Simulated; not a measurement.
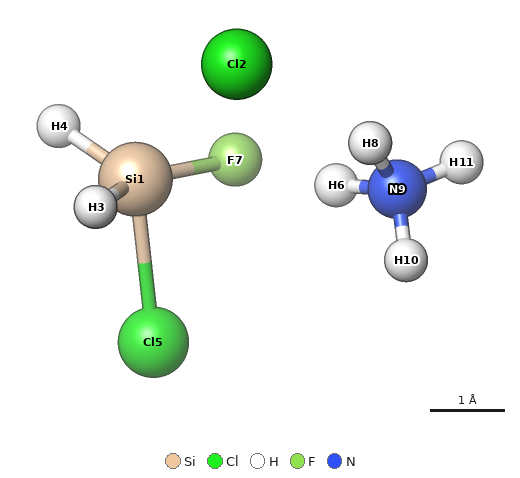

*The starting structure (ball-and-stick view, seen at a tilt; atoms are numbered from 1 in the order of the input).*

Run report: SiNH$_{6}$Cl$_{2}$F, molecular dynamics (part 1 of 3)

SiNH$_{6}$Cl$_{2}$F, computed with RKS PBE-D4/6-31G.

It belongs to a series of runs on one base structure; here: dynamics from the highest image of the converged band. Figures and captions count atoms from 1; the log counts them from 0 in places.

### Input file
```yaml
crystal:
  periodic: [false, false, false]
  atoms:
    - { symbol: Si, position_ang: [-0.494484, 1.151015, -1.185604] }
    - { symbol: Cl, position_ang: [-1.060302, -1.242075, -1.342595] }
    - { symbol: H, position_ang: [0.199401, 0.879143, -2.500141] }
    - { symbol: H, position_ang: [-1.702373, 2.024964, -1.389521] }
    - { symbol: Cl, position_ang: [1.3556, 2.262773, -0.416995] }
    - { symbol: H, position_ang: [0.015053, -0.245147, 1.212494] }
    - { symbol: F, position_ang: [-0.824341, 0.823633, 0.586255] }
    - { symbol: H, position_ang: [0.155214, -1.676537, 0.412795] }
    - { symbol: "N", position_ang: [0.529657, -1.200098, 1.279514] }
    - { symbol: H, position_ang: [1.546216, -1.061458, 1.212606] }
    - { symbol: H, position_ang: [0.280458, -1.716413, 2.131191] }
basis:
  gaussian: { orbitals: "6-31G" }
hamiltonian:
  xc: pbe
  dispersion: d4
md:
  timestep: 0.5
  n_steps: 183
  ensemble: nve
  temperature: 100.0
  initial_velocities: maxwell_boltzmann
  seed: 7884
```

Launch command:
```bash
dft run input.yaml --threads 1 --pin off --max-ram 2048MiB --backend cpu --events-out ev --progress --plain --runs-dir out
```

### What the program printed
```
Engine: dft, aarch64-unknown-linux-gnu
Functional definition: PBE
  parameter kappa = 0.804
  parameter beta = 0.06672455060314922
  exchange = pbe_x(kappa = kappa, mu = beta*pi^2/3)
  correlation = pbe_c(beta = beta)
894 factors; integrals over basis functions are off by at most 1.5e-4 eV
mean field evaluation 1: about -37201.8222 eV, gradient 5.3e1 eV
mean field evaluation 2: about -37193.1834 eV, gradient 8.5e1 eV
mean field evaluation 4: about -37207.4258 eV, gradient 4.8e0 eV
mean field evaluation 8: about -37207.4653 eV, gradient 5.8e-2 eV
mean field -37207.46530843 eV, -1367.3491299592 hartree, gradient 5.1e-5 eV, S^2 0.000000; 0 other end points of the search recorded, 0 dependent functions left out
the calculation of the forces begins
reference -37207.46534510 eV, -1367.3491313066 hartree; 35, 35 occupied and 34, 34 virtual orbitals, 894 factors
md step     0: t =     0.00 fs  T =   100.0 K  F+E_penalty+E_count = -37207.71591564 eV  E_kin = 0.116334 eV  conserved = -37207.59958164 eV  (24 SCF iters)
these checks for a lower state are left out or cut short: starts, cluster_reference, orbital_swaps, neighbouring_geometries, increment
894 factors; integrals over basis functions are off by at most 1.5e-4 eV
mean field evaluation 16: about -37207.4700 eV, gradient 6.0e-1 eV
mean field -37207.46165939 eV, -1367.3489958594 hartree, gradient 1.2e-5 eV, S^2 0.000000; 0 other end points of the search recorded, 0 dependent functions left out
the calculation of the forces begins
reference -37207.46169607 eV, -1367.3489972073 hartree; 35, 35 occupied and 34, 34 virtual orbitals, 894 factors
md step     1: t =     0.50 fs  T =    96.9 K  F+E_penalty+E_count = -37207.71228912 eV  E_kin = 0.112783 eV  conserved = -37207.59950623 eV  (28 SCF iters)
[... from here on the SCF iterations and repeated set-up lines of each step are left out, up to the last step ...]
md step     2: t =     1.00 fs  T =    88.6 K  F+E_penalty+E_count = -37207.70245947 eV  E_kin = 0.103115 eV  conserved = -37207.59934407 eV  (28 SCF iters)
md step     3: t =     1.50 fs  T =    77.2 K  F+E_penalty+E_count = -37207.68890853 eV  E_kin = 0.089760 eV  conserved = -37207.59914886 eV  (28 SCF iters)
md step     4: t =     2.00 fs  T =    65.1 K  F+E_penalty+E_count = -37207.67466433 eV  E_kin = 0.075686 eV  conserved = -37207.59897812 eV  (22 SCF iters)
md step     5: t =     2.50 fs  T =    54.6 K  F+E_penalty+E_count = -37207.66239838 eV  E_kin = 0.063524 eV  conserved = -37207.59887398 eV  (22 SCF iters)
md step     6: t =     3.00 fs  T =    47.2 K  F+E_penalty+E_count = -37207.65375915 eV  E_kin = 0.054909 eV  conserved = -37207.59885000 eV  (22 SCF iters)
md step     7: t =     3.50 fs  T =    43.2 K  F+E_penalty+E_count = -37207.64914656 eV  E_kin = 0.050255 eV  conserved = -37207.59889144 eV  (21 SCF iters)
md step     8: t =     4.00 fs  T =    42.1 K  F+E_penalty+E_count = -37207.64792597 eV  E_kin = 0.048958 eV  conserved = -37207.59896825 eV  (22 SCF iters)
md step     9: t =     4.50 fs  T =    42.8 K  F+E_penalty+E_count = -37207.64889175 eV  E_kin = 0.049841 eV  conserved = -37207.59905048 eV  (22 SCF iters)
md step    10: t =     5.00 fs  T =    44.4 K  F+E_penalty+E_count = -37207.65074575 eV  E_kin = 0.051629 eV  conserved = -37207.59911709 eV  (28 SCF iters)
md step    11: t =     5.50 fs  T =    45.8 K  F+E_penalty+E_count = -37207.65244901 eV  E_kin = 0.053293 eV  conserved = -37207.59915565 eV  (28 SCF iters)
md step    12: t =     6.00 fs  T =    46.7 K  F+E_penalty+E_count = -37207.65343289 eV  E_kin = 0.054274 eV  conserved = -37207.59915918 eV  (28 SCF iters)
md step    13: t =     6.50 fs  T =    46.9 K  F+E_penalty+E_count = -37207.65370712 eV  E_kin = 0.054581 eV  conserved = -37207.59912622 eV  (28 SCF iters)
md step    14: t =     7.00 fs  T =    47.1 K  F+E_penalty+E_count = -37207.65386102 eV  E_kin = 0.054795 eV  conserved = -37207.59906632 eV  (28 SCF iters)
md step    15: t =     7.50 fs  T =    48.0 K  F+E_penalty+E_count = -37207.65488505 eV  E_kin = 0.055880 eV  conserved = -37207.59900495 eV  (28 SCF iters)
md step    16: t =     8.00 fs  T =    50.5 K  F+E_penalty+E_count = -37207.65775356 eV  E_kin = 0.058775 eV  conserved = -37207.59897903 eV  (22 SCF iters)
md step    17: t =     8.50 fs  T =    54.9 K  F+E_penalty+E_count = -37207.66285506 eV  E_kin = 0.063836 eV  conserved = -37207.59901929 eV  (22 SCF iters)
md step    18: t =     9.00 fs  T =    60.5 K  F+E_penalty+E_count = -37207.66955110 eV  E_kin = 0.070426 eV  conserved = -37207.59912484 eV  (22 SCF iters)
md step    19: t =     9.50 fs  T =    66.1 K  F+E_penalty+E_count = -37207.67620491 eV  E_kin = 0.076948 eV  conserved = -37207.59925700 eV  (25 SCF iters)
md step    20: t =    10.00 fs  T =    70.0 K  F+E_penalty+E_count = -37207.68077467 eV  E_kin = 0.081417 eV  conserved = -37207.59935762 eV  (28 SCF iters)
md step    21: t =    10.50 fs  T =    70.7 K  F+E_penalty+E_count = -37207.68168932 eV  E_kin = 0.082306 eV  conserved = -37207.59938349 eV  (28 SCF iters)
md step    22: t =    11.00 fs  T =    68.1 K  F+E_penalty+E_count = -37207.67850336 eV  E_kin = 0.079173 eV  conserved = -37207.59933029 eV  (28 SCF iters)
md step    23: t =    11.50 fs  T =    62.5 K  F+E_penalty+E_count = -37207.67197653 eV  E_kin = 0.072747 eV  conserved = -37207.59922953 eV  (28 SCF iters)
md step    24: t =    12.00 fs  T =    55.4 K  F+E_penalty+E_count = -37207.66361403 eV  E_kin = 0.064489 eV  conserved = -37207.59912459 eV  (28 SCF iters)
md step    25: t =    12.50 fs  T =    48.1 K  F+E_penalty+E_count = -37207.65501827 eV  E_kin = 0.055973 eV  conserved = -37207.59904494 eV  (28 SCF iters)
md step    26: t =    13.00 fs  T =    41.6 K  F+E_penalty+E_count = -37207.64743209 eV  E_kin = 0.048436 eV  conserved = -37207.59899645 eV  (22 SCF iters)
md step    27: t =    13.50 fs  T =    36.7 K  F+E_penalty+E_count = -37207.64162730 eV  E_kin = 0.042658 eV  conserved = -37207.59896966 eV  (22 SCF iters)
md step    28: t =    14.00 fs  T =    33.6 K  F+E_penalty+E_count = -37207.63803112 eV  E_kin = 0.039077 eV  conserved = -37207.59895408 eV  (21 SCF iters)
md step    29: t =    14.50 fs  T =    32.6 K  F+E_penalty+E_count = -37207.63687941 eV  E_kin = 0.037932 eV  conserved = -37207.59894746 eV  (21 SCF iters)
md step    30: t =    15.00 fs  T =    33.8 K  F+E_penalty+E_count = -37207.63825499 eV  E_kin = 0.039299 eV  conserved = -37207.59895570 eV  (21 SCF iters)
md step    31: t =    15.50 fs  T =    37.0 K  F+E_penalty+E_count = -37207.64200760 eV  E_kin = 0.043022 eV  conserved = -37207.59898606 eV  (21 SCF iters)
md step    32: t =    16.00 fs  T =    41.8 K  F+E_penalty+E_count = -37207.64765018 eV  E_kin = 0.048610 eV  conserved = -37207.59904042 eV  (22 SCF iters)
md step    33: t =    16.50 fs  T =    47.5 K  F+E_penalty+E_count = -37207.65433908 eV  E_kin = 0.055228 eV  conserved = -37207.59911061 eV  (28 SCF iters)
md step    34: t =    17.00 fs  T =    53.1 K  F+E_penalty+E_count = -37207.66100201 eV  E_kin = 0.061822 eV  conserved = -37207.59917964 eV  (28 SCF iters)
md step    35: t =    17.50 fs  T =    57.9 K  F+E_penalty+E_count = -37207.66659771 eV  E_kin = 0.067370 eV  conserved = -37207.59922762 eV  (28 SCF iters)
md step    36: t =    18.00 fs  T =    61.2 K  F+E_penalty+E_count = -37207.67041633 eV  E_kin = 0.071176 eV  conserved = -37207.59924057 eV  (28 SCF iters)
md step    37: t =    18.50 fs  T =    62.8 K  F+E_penalty+E_count = -37207.67228790 eV  E_kin = 0.073070 eV  conserved = -37207.59921781 eV  (28 SCF iters)
md step    38: t =    19.00 fs  T =    63.1 K  F+E_penalty+E_count = -37207.67259140 eV  E_kin = 0.073419 eV  conserved = -37207.59917233 eV  (28 SCF iters)
md step    39: t =    19.50 fs  T =    62.7 K  F+E_penalty+E_count = -37207.67205521 eV  E_kin = 0.072931 eV  conserved = -37207.59912440 eV  (25 SCF iters)
md step    40: t =    20.00 fs  T =    62.2 K  F+E_penalty+E_count = -37207.67144636 eV  E_kin = 0.072355 eV  conserved = -37207.59909174 eV  (22 SCF iters)
md step    41: t =    20.50 fs  T =    62.1 K  F+E_penalty+E_count = -37207.67128709 eV  E_kin = 0.072202 eV  conserved = -37207.59908505 eV  (22 SCF iters)
md step    42: t =    21.00 fs  T =    62.4 K  F+E_penalty+E_count = -37207.67167670 eV  E_kin = 0.072569 eV  conserved = -37207.59910761 eV  (28 SCF iters)
md step    43: t =    21.50 fs  T =    62.8 K  F+E_penalty+E_count = -37207.67223483 eV  E_kin = 0.073080 eV  conserved = -37207.59915470 eV  (28 SCF iters)
md step    44: t =    22.00 fs  T =    62.7 K  F+E_penalty+E_count = -37207.67218178 eV  E_kin = 0.072971 eV  conserved = -37207.59921091 eV  (28 SCF iters)
md step    45: t =    22.50 fs  T =    61.3 K  F+E_penalty+E_count = -37207.67059069 eV  E_kin = 0.071339 eV  conserved = -37207.59925145 eV  (28 SCF iters)
md step    46: t =    23.00 fs  T =    58.0 K  F+E_penalty+E_count = -37207.66678283 eV  E_kin = 0.067532 eV  conserved = -37207.59925126 eV  (28 SCF iters)
md step    47: t =    23.50 fs  T =    52.9 K  F+E_penalty+E_count = -37207.66071837 eV  E_kin = 0.061520 eV  conserved = -37207.59919872 eV  (28 SCF iters)
md step    48: t =    24.00 fs  T =    46.5 K  F+E_penalty+E_count = -37207.65318205 eV  E_kin = 0.054080 eV  conserved = -37207.59910206 eV  (28 SCF iters)
md step    49: t =    24.50 fs  T =    40.1 K  F+E_penalty+E_count = -37207.64565759 eV  E_kin = 0.046671 eV  conserved = -37207.59898691 eV  (28 SCF iters)
md step    50: t =    25.00 fs  T =    35.3 K  F+E_penalty+E_count = -37207.63993243 eV  E_kin = 0.041047 eV  conserved = -37207.59888591 eV  (21 SCF iters)
md step    51: t =    25.50 fs  T =    33.3 K  F+E_penalty+E_count = -37207.63758490 eV  E_kin = 0.038757 eV  conserved = -37207.59882829 eV  (21 SCF iters)
md step    52: t =    26.00 fs  T =    35.0 K  F+E_penalty+E_count = -37207.63951739 eV  E_kin = 0.040685 eV  conserved = -37207.59883267 eV  (22 SCF iters)
md step    53: t =    26.50 fs  T =    40.2 K  F+E_penalty+E_count = -37207.64565647 eV  E_kin = 0.046753 eV  conserved = -37207.59890358 eV  (21 SCF iters)
md step    54: t =    27.00 fs  T =    48.0 K  F+E_penalty+E_count = -37207.65488475 eV  E_kin = 0.055855 eV  conserved = -37207.59902930 eV  (22 SCF iters)
md step    55: t =    27.50 fs  T =    56.8 K  F+E_penalty+E_count = -37207.66523272 eV  E_kin = 0.066050 eV  conserved = -37207.59918267 eV  (28 SCF iters)
md step    56: t =    28.00 fs  T =    64.5 K  F+E_penalty+E_count = -37207.67431927 eV  E_kin = 0.074995 eV  conserved = -37207.59932411 eV  (28 SCF iters)
md step    57: t =    28.50 fs  T =    69.3 K  F+E_penalty+E_count = -37207.67998093 eV  E_kin = 0.080571 eV  conserved = -37207.59941024 eV  (28 SCF iters)
md step    58: t =    29.00 fs  T =    70.1 K  F+E_penalty+E_count = -37207.68094670 eV  E_kin = 0.081538 eV  conserved = -37207.59940829 eV  (28 SCF iters)
md step    59: t =    29.50 fs  T =    67.1 K  F+E_penalty+E_count = -37207.67732752 eV  E_kin = 0.078014 eV  conserved = -37207.59931360 eV  (25 SCF iters)
md step    60: t =    30.00 fs  T =    61.5 K  F+E_penalty+E_count = -37207.67066133 eV  E_kin = 0.071502 eV  conserved = -37207.59915982 eV  (28 SCF iters)
md step    61: t =    30.50 fs  T =    55.3 K  F+E_penalty+E_count = -37207.66337531 eV  E_kin = 0.064365 eV  conserved = -37207.59901009 eV  (22 SCF iters)
md step    62: t =    31.00 fs  T =    50.6 K  F+E_penalty+E_count = -37207.65780948 eV  E_kin = 0.058881 eV  conserved = -37207.59892845 eV  (22 SCF iters)
md step    63: t =    31.50 fs  T =    48.4 K  F+E_penalty+E_count = -37207.65524188 eV  E_kin = 0.056296 eV  conserved = -37207.59894538 eV  (22 SCF iters)
md step    64: t =    32.00 fs  T =    48.5 K  F+E_penalty+E_count = -37207.65542813 eV  E_kin = 0.056387 eV  conserved = -37207.59904081 eV  (22 SCF iters)
md step    65: t =    32.50 fs  T =    49.6 K  F+E_penalty+E_count = -37207.65689803 eV  E_kin = 0.057739 eV  conserved = -37207.59915908 eV  (28 SCF iters)
md step    66: t =    33.00 fs  T =    50.3 K  F+E_penalty+E_count = -37207.65780084 eV  E_kin = 0.058559 eV  conserved = -37207.59924134 eV  (28 SCF iters)
md step    67: t =    33.50 fs  T =    49.5 K  F+E_penalty+E_count = -37207.65681267 eV  E_kin = 0.057559 eV  conserved = -37207.59925392 eV  (28 SCF iters)
md step    68: t =    34.00 fs  T =    46.8 K  F+E_penalty+E_count = -37207.65367188 eV  E_kin = 0.054475 eV  conserved = -37207.59919727 eV  (28 SCF iters)
md step    69: t =    34.50 fs  T =    43.1 K  F+E_penalty+E_count = -37207.64919146 eV  E_kin = 0.050093 eV  conserved = -37207.59909840 eV  (28 SCF iters)
md step    70: t =    35.00 fs  T =    39.4 K  F+E_penalty+E_count = -37207.64486234 eV  E_kin = 0.045868 eV  conserved = -37207.59899399 eV  (28 SCF iters)
md step    71: t =    35.50 fs  T =    37.3 K  F+E_penalty+E_count = -37207.64228669 eV  E_kin = 0.043369 eV  conserved = -37207.59891744 eV  (22 SCF iters)
md step    72: t =    36.00 fs  T =    37.6 K  F+E_penalty+E_count = -37207.64264978 eV  E_kin = 0.043759 eV  conserved = -37207.59889088 eV  (22 SCF iters)
md step    73: t =    36.50 fs  T =    40.8 K  F+E_penalty+E_count = -37207.64636112 eV  E_kin = 0.047439 eV  conserved = -37207.59892248 eV  (21 SCF iters)
md step    74: t =    37.00 fs  T =    46.3 K  F+E_penalty+E_count = -37207.65291910 eV  E_kin = 0.053913 eV  conserved = -37207.59900600 eV  (22 SCF iters)
md step    75: t =    37.50 fs  T =    53.2 K  F+E_penalty+E_count = -37207.66100932 eV  E_kin = 0.061887 eV  conserved = -37207.59912206 eV  (22 SCF iters)
md step    76: t =    38.00 fs  T =    59.8 K  F+E_penalty+E_count = -37207.66881358 eV  E_kin = 0.069572 eV  conserved = -37207.59924163 eV  (28 SCF iters)
md step    77: t =    38.50 fs  T =    64.6 K  F+E_penalty+E_count = -37207.67446845 eV  E_kin = 0.075135 eV  conserved = -37207.59933334 eV  (28 SCF iters)
md step    78: t =    39.00 fs  T =    66.3 K  F+E_penalty+E_count = -37207.67655966 eV  E_kin = 0.077187 eV  conserved = -37207.59937243 eV  (28 SCF iters)
md step    79: t =    39.50 fs  T =    64.6 K  F+E_penalty+E_count = -37207.67450199 eV  E_kin = 0.075151 eV  conserved = -37207.59935091 eV  (26 SCF iters)
md step    80: t =    40.00 fs  T =    59.6 K  F+E_penalty+E_count = -37207.66866137 eV  E_kin = 0.069382 eV  conserved = -37207.59927981 eV  (28 SCF iters)
md step    81: t =    40.50 fs  T =    52.4 K  F+E_penalty+E_count = -37207.66017832 eV  E_kin = 0.060995 eV  conserved = -37207.59918375 eV  (28 SCF iters)
md step    82: t =    41.00 fs  T =    44.3 K  F+E_penalty+E_count = -37207.65058791 eV  E_kin = 0.051500 eV  conserved = -37207.59908793 eV  (28 SCF iters)
md step    83: t =    41.50 fs  T =    36.5 K  F+E_penalty+E_count = -37207.64142563 eV  E_kin = 0.042417 eV  conserved = -37207.59900882 eV  (22 SCF iters)
md step    84: t =    42.00 fs  T =    30.1 K  F+E_penalty+E_count = -37207.63396197 eV  E_kin = 0.035009 eV  conserved = -37207.59895328 eV  (22 SCF iters)
md step    85: t =    42.50 fs  T =    25.9 K  F+E_penalty+E_count = -37207.62908073 eV  E_kin = 0.030156 eV  conserved = -37207.59892451 eV  (22 SCF iters)
md step    86: t =    43.00 fs  T =    24.3 K  F+E_penalty+E_count = -37207.62722739 eV  E_kin = 0.028303 eV  conserved = -37207.59892449 eV  (22 SCF iters)
md step    87: t =    43.50 fs  T =    25.3 K  F+E_penalty+E_count = -37207.62838613 eV  E_kin = 0.029435 eV  conserved = -37207.59895158 eV  (22 SCF iters)
md step    88: t =    44.00 fs  T =    28.5 K  F+E_penalty+E_count = -37207.63211273 eV  E_kin = 0.033115 eV  conserved = -37207.59899795 eV  (28 SCF iters)
md step    89: t =    44.50 fs  T =    33.2 K  F+E_penalty+E_count = -37207.63765910 eV  E_kin = 0.038608 eV  conserved = -37207.59905102 eV  (28 SCF iters)
md step    90: t =    45.00 fs  T =    38.7 K  F+E_penalty+E_count = -37207.64416588 eV  E_kin = 0.045067 eV  conserved = -37207.59909877 eV  (28 SCF iters)
md step    91: t =    45.50 fs  T =    44.5 K  F+E_penalty+E_count = -37207.65084617 eV  E_kin = 0.051711 eV  conserved = -37207.59913499 eV  (28 SCF iters)
md step    92: t =    46.00 fs  T =    49.8 K  F+E_penalty+E_count = -37207.65708926 eV  E_kin = 0.057930 eV  conserved = -37207.59915920 eV  (28 SCF iters)
md step    93: t =    46.50 fs  T =    54.4 K  F+E_penalty+E_count = -37207.66247548 eV  E_kin = 0.063301 eV  conserved = -37207.59917426 eV  (28 SCF iters)
md step    94: t =    47.00 fs  T =    58.1 K  F+E_penalty+E_count = -37207.66674335 eV  E_kin = 0.067562 eV  conserved = -37207.59918169 eV  (28 SCF iters)
md step    95: t =    47.50 fs  T =    60.7 K  F+E_penalty+E_count = -37207.66977037 eV  E_kin = 0.070590 eV  conserved = -37207.59918013 eV  (22 SCF iters)
md step    96: t =    48.00 fs  T =    62.3 K  F+E_penalty+E_count = -37207.67159356 eV  E_kin = 0.072427 eV  conserved = -37207.59916648 eV  (22 SCF iters)
md step    97: t =    48.50 fs  T =    63.0 K  F+E_penalty+E_count = -37207.67244475 eV  E_kin = 0.073303 eV  conserved = -37207.59914186 eV  (22 SCF iters)
md step    98: t =    49.00 fs  T =    63.3 K  F+E_penalty+E_count = -37207.67272544 eV  E_kin = 0.073611 eV  conserved = -37207.59911490 eV  (22 SCF iters)
md step    99: t =    49.50 fs  T =    63.4 K  F+E_penalty+E_count = -37207.67286350 eV  E_kin = 0.073762 eV  conserved = -37207.59910145 eV  (28 SCF iters)
md step   100: t =    50.00 fs  T =    63.6 K  F+E_penalty+E_count = -37207.67306746 eV  E_kin = 0.073951 eV  conserved = -37207.59911616 eV  (26 SCF iters)
```

The PBE-D4/6-31G dynamics run behind this (11 atoms in its input) needed 13 min of wall time on one thread of Arm Neoverse V1, with a peak memory of 0.12 GiB. The host was shared with other jobs. The program was a development build.
